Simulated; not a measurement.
# F2H6O2Si3: molecular dynamics, part 2 of 2

Aim: follow the molecule's vibrations and see whether its bonds hold. The start is relaxed first. Runs: 250 steps of 0.5 fs under a Langevin thermostat at 700 K; 250 steps of 0.5 fs at constant energy (fourth-order Milne integrator), with velocities drawn for 500 K. SMILES of the start: F[Si](F)(O[SiH3])O[SiH3].

RKS B3LYP-D4/STO-3G. Earlier steps stand in the parts before.

## (8) Positions and forces

Positions (Å) and forces (eV/Å):

```xyz
13
time_fs=15.5 T=553 dE=0.7966
Si   -0.252    0.034    0.211   -0.278    1.097    1.796
F    -0.321    0.193    1.953    0.179   -0.661   -2.961
F     1.360    0.060   -0.221   -1.271   -0.431    0.356
O    -0.853    1.522   -0.378   -0.469   -0.679    0.374
Si   -2.336    1.534   -1.240    0.014   -1.100   -2.482
H    -3.623    0.954   -0.789    0.784    0.628    0.654
H    -2.489    2.881   -1.782   -0.146   -0.122    0.691
H    -2.165    0.729   -2.492    0.119    0.512    0.871
O    -1.292   -1.187   -0.468    1.345    0.491    1.139
Si   -1.610   -2.572    0.520    0.074    0.505   -0.412
H    -0.528   -3.231    1.195    0.557    0.222    0.119
H    -2.573   -2.225    1.525   -0.361    0.005    0.189
H    -2.092   -3.523   -0.415   -0.548   -0.468   -0.335
13
time_fs=31.0 T=808 dE=0.6695
Si   -0.245    0.043    0.230    1.585    1.534   -1.353
F    -0.237    0.182    1.843   -0.106   -0.348    0.384
F     1.367    0.142   -0.246   -1.543   -0.573    0.546
O    -0.888    1.421   -0.414    1.529    0.340    0.900
Si   -2.276    1.604   -1.262   -1.384   -0.599    1.321
H    -3.364    1.120   -0.318    0.539    0.392   -1.402
H    -2.438    3.014   -1.500   -0.143    0.164   -0.176
H    -2.152    0.881   -2.497   -0.519   -0.160   -0.436
O    -1.154   -1.150   -0.488   -0.630   -1.298    0.523
Si   -1.625   -2.562    0.414   -0.705    1.514   -1.895
H    -0.494   -2.778    1.210    0.873   -1.122    0.898
H    -2.801   -2.380    1.207   -0.192    0.380    0.575
H    -2.095   -3.525   -0.566    0.697   -0.223    0.115
13
time_fs=47.0 T=1051 dE=0.8440
Si   -0.127    0.131    0.145   -1.567   -2.987    1.069
F    -0.090    0.072    1.800   -0.468    0.123   -0.748
F     1.474    0.093   -0.111    0.069    0.069   -0.795
O    -0.909    1.437   -0.421   -0.929    0.971   -0.944
Si   -2.358    1.615   -1.339    0.936    0.448    1.150
H    -3.597    1.292   -0.686    0.003   -0.580    0.377
H    -2.419    3.029   -1.450    0.009    0.734   -0.228
H    -2.405    1.103   -2.666    0.328   -0.594   -0.497
O    -1.109   -1.203   -0.516    1.207    1.489    0.540
Si   -1.595   -2.562    0.382    1.881    0.380    3.362
H    -0.753   -2.823    1.678   -0.915    0.489   -2.011
H    -2.909   -2.441    0.978   -0.320    0.078   -0.566
H    -1.430   -3.732   -0.397   -0.234   -0.619   -0.711
13
time_fs=62.5 T=586 dE=1.0367
Si   -0.165    0.083    0.130    0.453    1.093    0.446
F    -0.048    0.019    1.785   -0.866    0.217   -0.612
F     1.519   -0.004   -0.051   -1.803    0.290   -0.866
O    -1.007    1.499   -0.443    0.409   -0.816    0.029
Si   -2.459    1.599   -1.429    2.579   -0.598   -0.413
H    -3.607    1.302   -0.688   -1.138   -0.545    0.809
H    -2.567    3.049   -1.690    0.205   -0.821   -0.373
H    -2.413    0.640   -2.615   -0.050    1.319    1.016
O    -1.030   -1.201   -0.495    0.240    0.347    0.061
Si   -1.527   -2.553    0.374   -0.238   -1.303    0.093
H    -0.953   -2.652    1.782   -0.734    0.061   -1.441
H    -2.991   -2.682    0.273    0.431    0.563    0.682
H    -1.190   -3.701   -0.474    0.512    0.194    0.568
13
time_fs=78.0 T=569 dE=1.1575
Si   -0.132    0.159    0.085   -4.229    0.447    0.578
F    -0.072    0.122    1.728   -0.743    0.554   -0.243
F     1.406   -0.119   -0.094    2.397    0.355   -1.441
O    -1.121    1.428   -0.521    2.494    0.098    1.395
Si   -2.480    1.596   -1.444   -0.811   -2.541   -1.423
H    -3.698    1.124   -0.772    0.440    0.410    0.117
H    -2.738    2.849   -2.079    0.334    0.981    0.606
H    -2.410    0.760   -2.655    0.128    0.018    0.507
O    -0.967   -1.141   -0.531   -0.004   -0.909    0.133
Si   -1.529   -2.485    0.348   -0.501    0.041    0.412
H    -1.373   -2.333    1.808    0.382   -0.171   -0.594
H    -2.992   -2.463    0.215    0.498   -0.312   -0.308
H    -0.947   -3.783   -0.117   -0.387    1.028    0.262
13
time_fs=94.0 T=463 dE=1.2760
Si   -0.241    0.239    0.063    1.593   -3.564   -0.543
F    -0.129    0.084    1.674   -0.523    0.505    0.471
F     1.377   -0.101   -0.270   -1.361    1.208   -0.293
O    -1.115    1.485   -0.490    0.476    0.331    0.465
Si   -2.505    1.540   -1.445    0.722   -1.141    2.355
H    -3.699    1.216   -0.674    0.085    0.091   -0.259
H    -2.275    2.845   -1.722   -0.845    3.027   -1.073
H    -2.380    0.816   -2.614   -0.111   -1.246   -1.575
O    -0.972   -1.173   -0.595    0.854    2.553   -0.250
Si   -1.488   -2.421    0.317   -2.523   -2.164   -0.659
H    -1.435   -2.354    1.736    0.335    0.171    0.716
H    -2.900   -2.679   -0.047    0.405    0.562    0.457
H    -0.968   -3.655   -0.188    0.893   -0.333    0.190
13
time_fs=109.5 T=1067 dE=1.0024
Si   -0.239    0.188    0.009   -1.136    3.959   -0.379
F    -0.225    0.106    1.578   -0.189    0.300    2.402
F     1.268    0.056   -0.362    2.749    0.365   -1.015
O    -0.997    1.661   -0.494   -0.193   -0.939   -0.518
Si   -2.442    1.557   -1.464   -0.248   -2.558   -0.060
H    -3.631    1.098   -0.762    0.416   -0.026    0.566
H    -2.872    2.801   -1.922    0.253    1.557   -0.418
H    -2.519    0.623   -2.642    0.802    0.825    0.852
O    -0.975   -1.042   -0.600   -1.795   -2.454   -2.071
Si   -1.461   -2.354    0.287   -0.816    0.308    0.699
H    -0.867   -2.159    1.598   -0.511   -0.287    0.221
H    -2.934   -2.309    0.249    0.599   -0.397    0.294
H    -0.920   -3.575   -0.191    0.070   -0.654   -0.573
13
time_fs=125.0 T=776 dE=0.9736
Si   -0.239    0.275   -0.046    0.711   -1.169    0.545
F    -0.354    0.197    1.614    0.216    0.143   -1.082
F     1.365    0.097   -0.450   -1.056    0.578    0.332
O    -0.963    1.681   -0.553   -0.511    0.460   -0.779
Si   -2.424    1.492   -1.502    2.454    0.395   -1.230
H    -3.339    1.000   -0.517   -0.964    0.027   -0.158
H    -2.707    2.864   -2.173    0.134   -1.995    1.070
H    -2.046    0.412   -2.515   -1.024    1.294    0.769
O    -0.977   -1.103   -0.742    0.805    1.676    0.178
Si   -1.470   -2.300    0.300   -1.885   -0.318    1.821
H    -0.988   -2.238    1.743    0.170   -0.482   -1.669
H    -2.921   -2.194    0.513    0.359    0.172   -0.111
H    -1.382   -3.472   -0.514    0.590   -0.780    0.313
```

On run 1: Against a set 700 K the second half averages 719 K with a spread of 185 K. The bonds all hold.

## (9) Run 2

250 steps of 0.5 fs at constant energy (fourth-order milne integrator), with velocities drawn for 500 K, from the relaxed start.

input.yaml reads:

```yaml
crystal:
  periodic: [false, false, false]
  atoms:
    - { symbol: Si, position_ang: [-0.316763, 0.109402, 0.254847] }
    - { symbol: F, position_ang: [-0.333547, 0.117444, 1.883432] }
    - { symbol: F, position_ang: [1.236746, -0.052547, -0.195556] }
    - { symbol: O, position_ang: [-0.92358, 1.538142, -0.353079] }
    - { symbol: Si, position_ang: [-2.324842, 1.490964, -1.310191] }
    - { symbol: H, position_ang: [-3.458524, 0.921201, -0.607201] }
    - { symbol: H, position_ang: [-2.623299, 2.868953, -1.630052] }
    - { symbol: H, position_ang: [-2.130632, 0.757028, -2.545557] }
    - { symbol: O, position_ang: [-1.26786, -1.119665, -0.361151] }
    - { symbol: Si, position_ang: [-1.532334, -2.560164, 0.488843] }
    - { symbol: H, position_ang: [-0.291907, -3.168908, 0.929465] }
    - { symbol: H, position_ang: [-2.36748, -2.344474, 1.654452] }
    - { symbol: H, position_ang: [-2.209676, -3.459776, -0.41615] }
basis:
  gaussian: { orbitals: STO-3G }
hamiltonian:
  xc: b3lyp
  dispersion: d4
md:
  timestep: 0.5
  n_steps: 250
  ensemble: nve_milne
  temperature: 500.0
  initial_velocities: maxwell_boltzmann
  seed: 606686
```

Started as:

```console
$ dft run input.yaml --threads 1 --pin off --max-ram 2048MiB --backend cpu --events-out ev --progress --plain --runs-dir out
```

The log of the run (excerpt; [...] marks lines left out):

```text
Warning: RAYON_NUM_THREADS=1 ignored (pool sized by the plan → 1); use --threads N
[...]
Functional definition: B3LYP
[...]
738 factors; integrals over basis functions are off by at most 1.1e-5 eV
[...]
mean field -32851.64761436 eV, -1207.2757821813 hartree, gradient 1.7e-5 eV, S^2 0.000000; 0 other end points of the search recorded, 0 dependent functions left out
[...]
reference -32851.64782307 eV, -1207.2757898513 hartree; 41, 41 occupied and 12, 12 virtual orbitals, 738 factors
md step     0: t =     0.00 fs  T =   500.0 K  F+E_penalty+E_count = -32852.21834846 eV  E_kin = 0.710930 eV  conserved = -32851.50741847 eV  (22 SCF iters)
[...]
md step    17: t =     8.50 fs  T =   187.6 K  F+E_penalty+E_count = -32851.77425404 eV  E_kin = 0.266794 eV  conserved = -32851.50745997 eV  (21 SCF iters, 3 dispersion substeps)
[...]
md step    34: t =    17.00 fs  T =   328.2 K  F+E_penalty+E_count = -32851.97411911 eV  E_kin = 0.466665 eV  conserved = -32851.50745447 eV  (24 SCF iters, 3 dispersion substeps)
[...]
md step    51: t =    25.50 fs  T =   245.1 K  F+E_penalty+E_count = -32851.85595417 eV  E_kin = 0.348485 eV  conserved = -32851.50746947 eV  (27 SCF iters, 3 dispersion substeps)
[...]
md step    68: t =    34.00 fs  T =   214.4 K  F+E_penalty+E_count = -32851.81230639 eV  E_kin = 0.304853 eV  conserved = -32851.50745364 eV  (22 SCF iters, 3 dispersion substeps)
md step    69: t =    34.50 fs  T =   191.1 K  F+E_penalty+E_count = -32851.77916415 eV  E_kin = 0.271714 eV  conserved = -32851.50744967 eV  (21 SCF iters, 3 dispersion substeps)
md step    70: t =    35.00 fs  T =   175.5 K  F+E_penalty+E_count = -32851.75693919 eV  E_kin = 0.249486 eV  conserved = -32851.50745282 eV  (22 SCF iters, 3 dispersion substeps)
```

## (10) The log goes on: dynamics from the start

Output, continued (excerpt; [...] marks lines left out):

```text
md step    71: t =    35.50 fs  T =   169.0 K  F+E_penalty+E_count = -32851.74775199 eV  E_kin = 0.240295 eV  conserved = -32851.50745716 eV  (22 SCF iters, 3 dispersion substeps)
[...]
md step    94: t =    47.00 fs  T =   315.4 K  F+E_penalty+E_count = -32851.95593959 eV  E_kin = 0.448482 eV  conserved = -32851.50745774 eV  (24 SCF iters, 3 dispersion substeps)
[...]
md step   117: t =    58.50 fs  T =   326.1 K  F+E_penalty+E_count = -32851.97107269 eV  E_kin = 0.463638 eV  conserved = -32851.50743463 eV  (24 SCF iters, 3 dispersion substeps)
[...]
md step   140: t =    70.00 fs  T =   222.8 K  F+E_penalty+E_count = -32851.82417775 eV  E_kin = 0.316740 eV  conserved = -32851.50743771 eV  (24 SCF iters, 3 dispersion substeps)
[...]
md step   161: t =    80.50 fs  T =   159.6 K  F+E_penalty+E_count = -32851.73442122 eV  E_kin = 0.226990 eV  conserved = -32851.50743113 eV  (22 SCF iters, 3 dispersion substeps)
md step   162: t =    81.00 fs  T =   161.4 K  F+E_penalty+E_count = -32851.73687499 eV  E_kin = 0.229437 eV  conserved = -32851.50743844 eV  (22 SCF iters, 3 dispersion substeps)
```

## (11) More of the same log: dynamics from the start

Output, continued (excerpt; [...] marks lines left out):

```text
md step   163: t =    81.50 fs  T =   163.3 K  F+E_penalty+E_count = -32851.73966252 eV  E_kin = 0.232197 eV  conserved = -32851.50746531 eV  (24 SCF iters, 3 dispersion substeps)
[...]
md step   181: t =    90.50 fs  T =   308.0 K  F+E_penalty+E_count = -32851.94535001 eV  E_kin = 0.437918 eV  conserved = -32851.50743214 eV  (26 SCF iters, 3 dispersion substeps)
[...]
md step   199: t =    99.50 fs  T =   203.9 K  F+E_penalty+E_count = -32851.79736167 eV  E_kin = 0.289923 eV  conserved = -32851.50743861 eV  (21 SCF iters, 3 dispersion substeps)
[...]
md step   217: t =   108.50 fs  T =   242.2 K  F+E_penalty+E_count = -32851.85185601 eV  E_kin = 0.344393 eV  conserved = -32851.50746282 eV  (24 SCF iters, 3 dispersion substeps)
[...]
Atom 3 at    -1.202200     1.412807    -0.049081 Å, force    -0.231421     0.594434    -0.653590 eV/Å
Atom 4 at    -2.232963     1.681255    -1.375642 Å, force     1.699457    -0.037156     0.327982 eV/Å
Atom 5 at    -3.429407     0.968513    -1.171113 Å, force    -1.067257    -0.514810    -0.030089 eV/Å
Atom 6 at    -2.481150     3.102111    -1.325198 Å, force    -0.090568     0.066234    -0.392230 eV/Å
Atom 7 at    -1.571953     1.192917    -2.593761 Å, force    -0.407960     0.429268     0.148371 eV/Å
Atom 8 at    -1.001169    -1.404744    -0.440067 Å, force     1.034294     1.337278     0.035102 eV/Å
Atom 9 at    -1.583985    -2.513795     0.718891 Å, force     0.068093     1.218958    -1.153630 eV/Å
Atom 10 at    -0.607974    -2.931431     1.667635 Å, force     0.291495    -0.170494     0.674449 eV/Å
Atom 11 at    -2.709644    -1.812987     1.309174 Å, force    -0.240117    -0.690539     0.396770 eV/Å
Atom 12 at    -1.870370    -3.631468    -0.133637 Å, force    -0.551475    -0.410522     0.182569 eV/Å
Dipole moment:    -0.129381     0.012188    -0.075107 e Å
```

Run time: 16 min. Hardware: 1 thread of AMD EPYC 7R43 (Zen 3), shared host; peak memory 0.17 GiB.

## (12) Frames and traces

One step in 10; energies are changes from step 0:

```csv
time (fs),T (K),potential energy change (meV/atom),total energy change (meV/atom)
0.0,500,0.0,0.00
5.0,290,22.9,0.00
10.0,190,33.9,0.00
15.0,343,17.2,0.00
20.0,264,25.8,0.00
25.0,230,29.5,0.00
30.0,305,21.3,0.00
35.0,175,35.5,0.00
40.0,197,33.1,0.00
45.0,366,14.6,0.00
50.0,280,24.1,0.00
55.0,223,30.3,0.00
60.0,320,19.7,0.00
65.0,233,29.2,0.00
70.0,223,30.3,0.00
75.0,303,21.6,0.00
80.0,160,37.2,0.00
85.0,180,35.0,0.00
90.0,325,19.1,0.00
95.0,196,33.3,0.00
100.0,232,29.3,0.00
105.0,318,19.9,0.00
110.0,176,35.4,0.00
115.0,212,31.5,0.00
120.0,302,21.7,0.00
125.0,176,35.4,0.00
```

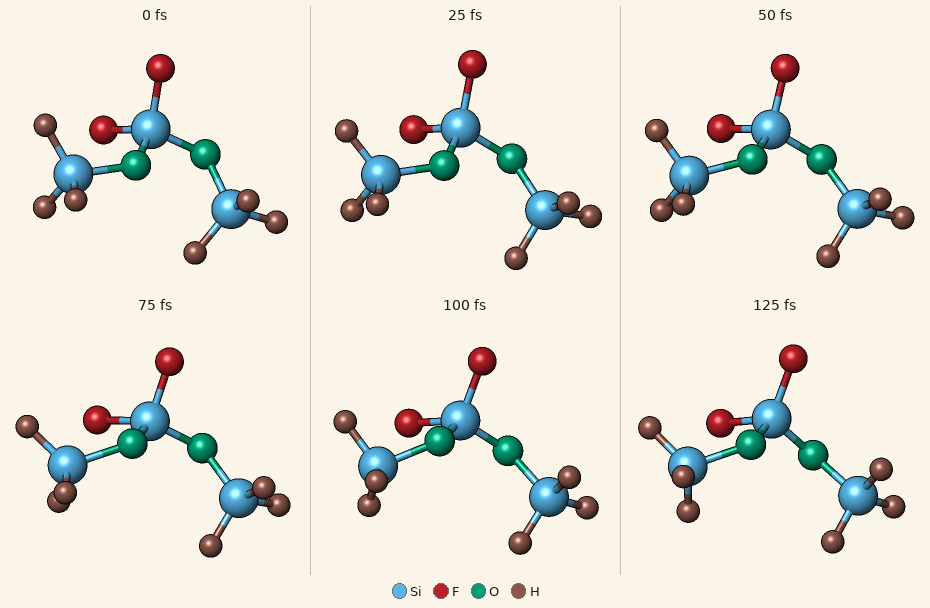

Six frames of the run, seen from a chosen angle. Sticks join atoms within a bonding distance in each frame.

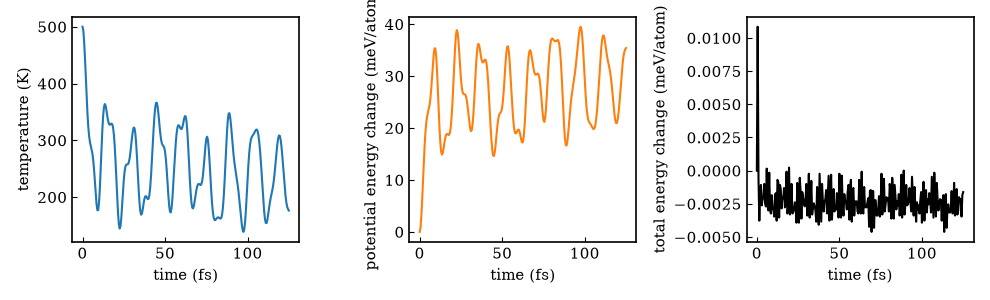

Traces against time; each panel has its own scale.

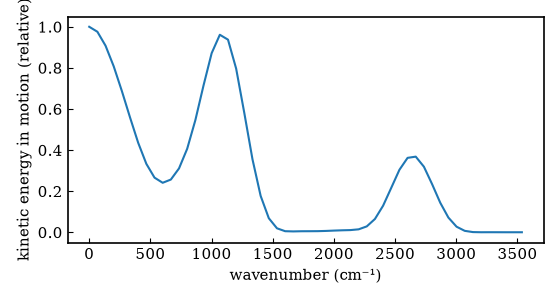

Power spectrum of the mass-weighted velocities; a run of 125 fs resolves no finer than about 530 cm⁻¹.

Maxima of the velocity power spectrum (cm⁻¹, relative height; resolution about 530 cm⁻¹): 1070 (96), 2670 (37).

## (13) Snapshots as a file

Extended XYZ, with forces in eV/Å:

```xyz
13
time_fs=15.5 T=334 dE=0.2354
Si   -0.278    0.059    0.213   -0.589    0.900    0.658
F    -0.332    0.077    1.857    0.131   -0.115   -0.474
F     1.319    0.023   -0.165   -0.596   -0.111   -0.130
O    -0.996    1.491   -0.307    0.117   -0.011   -0.317
Si   -2.350    1.568   -1.349   -0.879    0.057    1.568
H    -3.591    0.992   -0.702    1.117    0.543   -0.550
H    -2.610    2.981   -1.674    0.243   -0.596    0.275
H    -2.129    0.867   -2.557    0.151   -0.457   -0.837
O    -1.269   -1.158   -0.361   -0.029   -0.244   -0.127
Si   -1.559   -2.571    0.537    1.586   -0.058    0.830
H    -0.234   -3.105    0.995   -1.058    0.222   -0.296
H    -2.380   -2.380    1.729    0.056    0.117   -0.273
H    -2.186   -3.522   -0.322   -0.250   -0.248   -0.326
13
time_fs=31.0 T=323 dE=0.2523
Si   -0.283    0.065    0.200   -0.264   -0.466   -0.597
F    -0.317    0.024    1.806    0.024   -0.054    0.909
F     1.332    0.087   -0.149   -0.919   -0.105   -0.198
O    -1.046    1.443   -0.297    0.277    0.157   -0.209
Si   -2.343    1.613   -1.362   -0.309    0.152    0.507
H    -3.625    1.139   -0.792    0.655    0.150   -0.261
H    -2.404    3.062   -1.509   -0.194   -0.297   -0.209
H    -2.139    0.976   -2.652    0.022    0.038    0.090
O    -1.256   -1.210   -0.379    0.978    0.152    0.097
Si   -1.554   -2.587    0.588   -0.182   -0.014   -0.046
H    -0.373   -3.290    1.153   -0.558    0.540   -0.303
H    -2.452   -2.155    1.670    0.307   -0.433   -0.211
H    -2.245   -3.499   -0.326    0.165    0.179    0.432
13
time_fs=47.0 T=315 dE=0.2624
Si   -0.315    0.048    0.178   -0.302    0.325    1.495
F    -0.301   -0.036    1.821   -0.226    0.064   -0.429
F     1.255    0.139   -0.163    0.462   -0.097   -0.573
O    -1.057    1.427   -0.315    0.603    0.339    0.379
Si   -2.319    1.666   -1.359    0.844   -0.696   -2.076
H    -3.521    1.152   -0.859   -1.203   -0.516    0.561
H    -2.488    3.058   -1.614    0.061    0.587    0.141
H    -2.071    1.026   -2.689   -0.156    0.373    0.960
O    -1.140   -1.267   -0.392   -0.470   -0.829   -0.114
Si   -1.566   -2.576    0.623   -0.942   -0.146   -0.476
H    -0.407   -3.166    1.197    0.650   -0.372    0.161
H    -2.437   -2.263    1.754    0.122    0.277   -0.338
H    -2.294   -3.580   -0.189    0.556    0.692    0.309
13
time_fs=62.5 T=342 dE=0.2246
Si   -0.360    0.034    0.227    0.635   -0.005   -1.569
F    -0.309   -0.088    1.830   -0.244    0.026    0.878
F     1.204    0.175   -0.234   -0.257   -0.268    0.064
O    -1.016    1.466   -0.303   -0.653    0.101   -0.122
Si   -2.316    1.697   -1.388    1.307   -0.326    0.596
H    -3.509    1.134   -0.850   -0.649   -0.239    0.150
H    -2.461    3.131   -1.487   -0.046   -0.002   -0.216
H    -2.031    1.057   -2.661   -0.113    0.207   -0.044
O    -1.048   -1.371   -0.427    0.132    1.183   -0.031
Si   -1.566   -2.560    0.655   -0.037    0.268   -0.440
H    -0.403   -3.166    1.212    0.331   -0.391    0.621
H    -2.439   -2.010    1.682   -0.013   -0.313   -0.039
H    -2.199   -3.520   -0.207   -0.393   -0.241    0.152
13
time_fs=78.0 T=210 dE=0.4127
Si   -0.366    0.037    0.211    0.051    0.510    1.110
F    -0.348   -0.132    1.882   -0.126    0.266   -1.501
F     1.149    0.184   -0.309    0.775   -0.067   -0.002
O    -1.030    1.502   -0.284    0.019   -0.707    0.478
Si   -2.284    1.701   -1.382   -1.663    0.979    0.906
H    -3.589    1.125   -0.933    0.976    0.292   -0.164
H    -2.455    3.151   -1.532    0.051   -0.507    0.234
H    -2.052    1.233   -2.685    0.448   -0.711   -1.030
O    -0.961   -1.381   -0.459   -0.543   -0.915    0.662
Si   -1.553   -2.561    0.676    0.051    0.765    0.736
H    -0.615   -3.272    1.562    0.058    0.421   -0.701
H    -2.499   -1.958    1.589    0.007    0.235    0.021
H    -2.333   -3.520   -0.012   -0.103   -0.561   -0.747
13
time_fs=94.0 T=221 dE=0.3961
Si   -0.357    0.052    0.225    0.468   -1.159   -1.911
F    -0.401   -0.148    1.817    0.121    0.184    1.016
F     1.159    0.181   -0.375   -0.106    0.005    0.445
O    -1.067    1.470   -0.211   -0.577    0.533    0.022
Si   -2.269    1.717   -1.383   -0.127   -1.237    0.968
H    -3.499    1.008   -0.931    0.569    0.537   -0.447
H    -2.511    3.145   -1.455    0.061   -0.144   -0.203
H    -1.801    1.089   -2.610   -0.280    0.375   -0.168
O    -0.922   -1.433   -0.414   -0.025    1.568   -0.200
Si   -1.574   -2.530    0.691    1.072   -0.616   -0.318
H    -0.405   -3.068    1.426   -0.911    0.059    0.112
H    -2.542   -1.870    1.561   -0.062   -0.526   -0.013
H    -2.080   -3.604   -0.183   -0.203    0.422    0.698
13
time_fs=109.5 T=196 dE=0.4324
Si   -0.321    0.025    0.159   -0.224    1.720    1.913
F    -0.438   -0.138    1.803    0.437    0.062   -0.630
F     1.182    0.180   -0.400    0.462    0.123   -0.045
O    -1.147    1.463   -0.117    0.458   -0.664   -0.022
Si   -2.243    1.689   -1.362    0.571    0.222   -2.099
H    -3.504    1.079   -1.146   -0.669   -0.521    0.333
H    -2.455    3.095   -1.487   -0.092    0.512    0.247
H    -1.807    1.295   -2.747   -0.079   -0.034    1.256
O    -0.924   -1.373   -0.389   -1.007   -1.660   -0.619
Si   -1.564   -2.510    0.700   -1.532   -0.986   -0.012
H    -0.654   -3.055    1.669    0.565   -0.018   -0.116
H    -2.715   -2.123    1.518    0.353    0.570   -0.335
H    -2.155   -3.625   -0.078    0.756    0.675    0.129
13
time_fs=125.0 T=176 dE=0.4602
Si   -0.302    0.056    0.176   -0.298   -1.715   -1.109
F    -0.422   -0.122    1.769    0.579   -0.179    1.147
F     1.233    0.192   -0.416   -0.785    0.072    0.426
O    -1.202    1.413   -0.049   -0.231    0.594   -0.654
Si   -2.233    1.681   -1.376    1.700   -0.037    0.328
H    -3.429    0.969   -1.171   -1.067   -0.515   -0.030
H    -2.481    3.102   -1.325   -0.091    0.066   -0.392
H    -1.572    1.193   -2.594   -0.408    0.429    0.148
O    -1.001   -1.405   -0.440    1.034    1.337    0.035
Si   -1.584   -2.514    0.719    0.068    1.219   -1.154
H    -0.608   -2.931    1.668    0.291   -0.171    0.674
H    -2.710   -1.813    1.309   -0.240   -0.691    0.397
H    -1.870   -3.631   -0.134   -0.551   -0.410    0.183
```

Reading of run 2. The temperature starts at 500 K and averages 236 K in the second half, where it ranges from 139 to 348 K; a mean near half the start is what vibrations about a minimum give, since they share energy equally between motion and strain. The total energy strays from its start by at most 0.01 meV/atom, under 0.1 % of the mean kinetic energy, so a step of 0.5 fs is short enough over this time. The bonding pattern survives the run.

## (14) Results

This closing draws on all 2 parts.

| quantity | value |
| --- | --- |
| relaxation of the start | 27 moves, 0.181 eV lower |
| run 1: length | 250 steps of 0.5 fs |
| run 1: temperature, first and last step | 646 and 776 K |
| run 1: temperature, second half | mean 719 K, from 458 to 1174 K |
| run 1: potential energy, second half | +86 meV/atom from this run's first step |
| run 1: bonds formed or broken | 0 |
| run 2: length | 250 steps of 0.5 fs |
| run 2: temperature, first and last step | 500 and 176 K |
| run 2: temperature, second half | mean 236 K, from 139 to 348 K |
| run 2: potential energy, second half | +29 meV/atom from this run's first step |
| run 2: largest change of the total energy | 0.01 meV/atom |
| run 2: bonds formed or broken | 0 |

**Reading.** Mean temperatures of the second halves: 719 K, 236 K. No bond formed or broke in any run. 125 fs on 13 atoms is far too short and small for converged averages. The nuclei move classically, without zero-point motion, which matters most for hydrogen. The basis is very small, so the numbers are rough.
